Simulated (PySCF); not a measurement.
# Single-point calculation of CH5NSi

System: CH5NSi, SMILES C[Si]N.
Method: MP2/DZP, RHF (PySCF 2.14.0).

The geometry comes from this level: PBE0-D4/def2-TZVP.

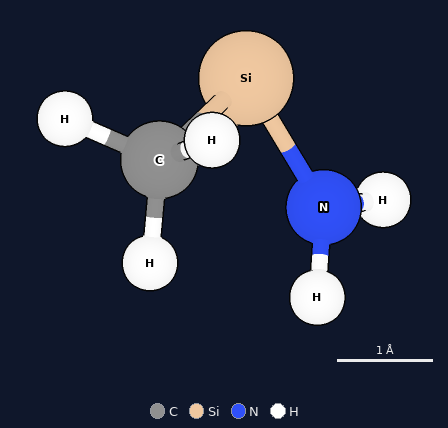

Figure 1. The structure as given in the input (ball-and-stick view, seen at a tilt). Bond lengths as drawn: C–H 1.09 to 1.10 Å, C–Si 1.90 Å, H–N 1.01 Å and N–Si 1.71 Å.

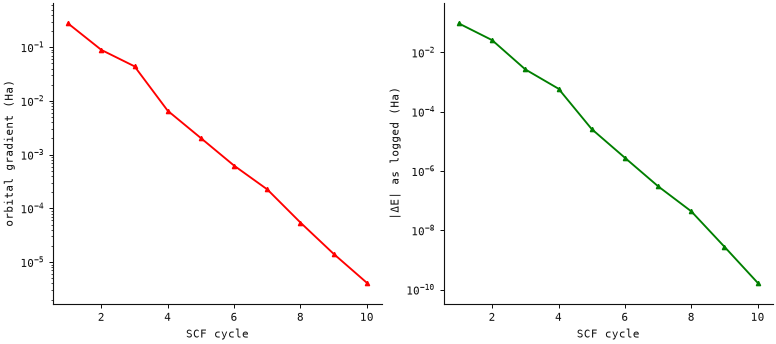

Figure 2. Convergence of the self-consistent field: orbital gradient and size of the energy change against the SCF cycle. The residual falls at every step.

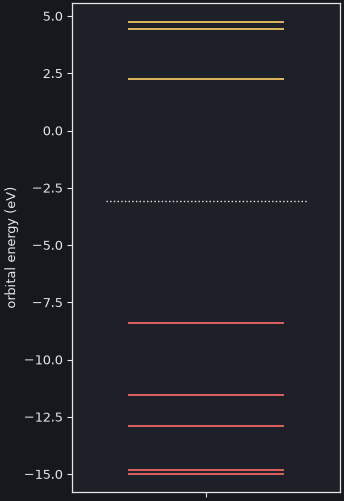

Figure 3. Orbital energies near the frontier (SCF reference); the dotted line parts filled from empty levels, and levels within 0.02 eV of each other stand side by side. Highest filled −8.38 eV, lowest empty 2.27 eV, 10.65 eV apart.

These pictures come from the run below.

Input file (input.py)
```python
from pyscf import gto, scf, mp

system = gto.M(
    atom='input.xyz',
    spin=0,
    max_memory=1860,
    basis='dzp',
    charge=0,
    verbose=4,
)

calc0 = scf.RHF(system)
calc0 = calc0.density_fit(auxbasis='cc-pvdz-jkfit')
calc0.kernel()

pt = mp.MP2(calc0).run()
e_final = pt.e_tot
print('E = %.10f Eh' % e_final)
```

File input.xyz
```
8
CH5NSi
C     -0.660000     0.824700    -0.552100
Si     0.963800     0.653800     0.427700
N      0.932200    -1.034400     0.690700
H     -1.026400    -0.101800    -1.004300
H     -0.562500     1.583400    -1.334100
H     -1.431400     1.195000     0.135900
H      1.651200    -1.501900     1.220100
H      0.225200    -1.675700     0.360300
```

Run as:
```bash
OMP_NUM_THREADS=1 python input.py
```

What the program printed
```
PySCF version 2.14.0

[INPUT] num. atoms = 8
[INPUT] num. electrons = 32
[INPUT] charge = 0
[INPUT] spin (= nelec alpha-beta = 2S) = 0
[INPUT] symmetry False subgroup None
[INPUT] Mole.unit = angstrom
[INPUT] Symbol           X                Y                Z      unit          X                Y                Z       unit  Magmom
[INPUT]  1 C     -0.660000000000   0.824700000000  -0.552100000000 AA   -1.247219242213   1.558457134929  -1.043317793372 Bohr   0.0
[INPUT]  2 Si     0.963800000000   0.653800000000   0.427700000000 AA    1.821318038856   1.235502940241   0.808235863476 Bohr   0.0
[INPUT]  3 N      0.932200000000  -1.034400000000   0.690700000000 AA    1.761602693320  -1.954732703250   1.305233834237 Bohr   0.0
[INPUT]  4 H     -1.026400000000  -0.101800000000  -1.004300000000 AA   -1.939614894254  -0.192374119481  -1.897851946901 Bohr   0.0
[INPUT]  5 H     -0.562500000000   1.583400000000  -1.334100000000 AA   -1.062970945068   2.992192345636  -2.521083622782 Bohr   0.0
[INPUT]  6 H     -1.431400000000   1.195000000000   0.135900000000 AA   -2.704953974702   2.258222718855   0.256813780328 Bohr   0.0
[INPUT]  7 H      1.651200000000  -1.501900000000   1.220100000000 AA    3.120315776882  -2.838179666484   2.305654844582 Bohr   0.0
[INPUT]  8 H      0.225200000000  -1.675700000000   0.360300000000 AA    0.425566323252  -3.166614066934   0.680868322681 Bohr   0.0

nuclear repulsion = 100.369090614555
number of shells = 41
number of NR pGTOs = 137
number of NR cGTOs = 79
basis = dzp
ecp = {}

******** <class 'pyscf.df.df_jk.DFRHF'> ********
method = DFRHF
initial guess = minao
damping factor = 0
level_shift factor = 0
DIIS = <class 'pyscf.scf.diis.CDIIS'>
diis_start_cycle = 1
diis_space = 8
diis_damp = 0
SCF conv_tol = 1e-09
SCF conv_tol_grad = None
SCF max_cycles = 50
direct_scf = False
Set gradient conv threshold to 3.16228e-05
Initial guess from minao.
******** <class 'pyscf.df.df.DF'> ********
auxbasis = cc-pvdz-jkfit
init E= -384.231767746248
  HOMO = -0.198459007627392  LUMO = -0.00115986590928685  gap/eV = 5.36878
cycle= 1 E= -384.13729799042  delta_E= 0.0945  |g|= 0.276  |ddm|= 2.55
  HOMO = -0.305055272107197  LUMO = 0.0807887194358869  gap/eV = 10.49935
cycle= 2 E= -384.163192151367  delta_E= -0.0259  |g|= 0.089  |ddm|= 0.367
  HOMO = -0.309588687689157  LUMO = 0.07917483011245  gap/eV = 10.57879
cycle= 3 E= -384.165866263727  delta_E= -0.00267  |g|= 0.044  |ddm|= 0.126
  HOMO = -0.308487629502821  LUMO = 0.0829324710943808  gap/eV = 10.65108
cycle= 4 E= -384.166461095873  delta_E= -0.000595  |g|= 0.00656  |ddm|= 0.0625
  HOMO = -0.307867386618582  LUMO = 0.0833956040419537  gap/eV = 10.64681
cycle= 5 E= -384.16648700957  delta_E= -2.59e-05  |g|= 0.00203  |ddm|= 0.0171
  HOMO = -0.308112810698475  LUMO = 0.0832219881143033  gap/eV = 10.64876
cycle= 6 E= -384.166489796578  delta_E= -2.79e-06  |g|= 0.000624  |ddm|= 0.00614
  HOMO = -0.308067136542562  LUMO = 0.0832419395613613  gap/eV = 10.64806
cycle= 7 E= -384.166490101182  delta_E= -3.05e-07  |g|= 0.000225  |ddm|= 0.00194
  HOMO = -0.308048522023029  LUMO = 0.0832551884688826  gap/eV = 10.64792
cycle= 8 E= -384.166490144672  delta_E= -4.35e-08  |g|= 5.43e-05  |ddm|= 0.000752
  HOMO = -0.308052885297386  LUMO = 0.0832476615446609  gap/eV = 10.64783
cycle= 9 E= -384.166490147443  delta_E= -2.77e-09  |g|= 1.42e-05  |ddm|= 0.000167
  HOMO = -0.308050639053064  LUMO = 0.0832495890581697  gap/eV = 10.64782
cycle= 10 E= -384.166490147612  delta_E= -1.69e-10  |g|= 4.11e-06  |ddm|= 3.39e-05
  HOMO = -0.308051638910001  LUMO = 0.0832487228506125  gap/eV = 10.64783
Extra cycle  E= -384.166490147622  delta_E= -9.89e-12  |g|= 1.69e-06  |ddm|= 7.39e-06
converged SCF energy = -384.166490147622

******** <class 'pyscf.mp.dfmp2.DFRMP2'> ********
nocc = 16, nmo = 79
E(DFRMP2) = -384.681040839504  E_corr = -0.514550691882378
E(SCS-DFRMP2) = -384.685640881171  E_corr = -0.519150733549405
E_corr(same-spin) = -0.113434726972441
E_corr(oppo-spin) = -0.401115964909937
E = -384.6810408395 Eh
```

Results in brief

- outcome: converged
- total energy: −384.681041 hartree
- SCF energy: −384.166490 hartree
- correlation energy: −0.514551 hartree
- basis functions: 79
- HOMO of the SCF reference: −8.38 eV
- LUMO of the SCF reference: 2.27 eV
- hardware: 1 thread of Arm Neoverse V2, 24 GiB of memory available, shared host
- wall time: 0.99 s
- peak memory: 0.12 GiB
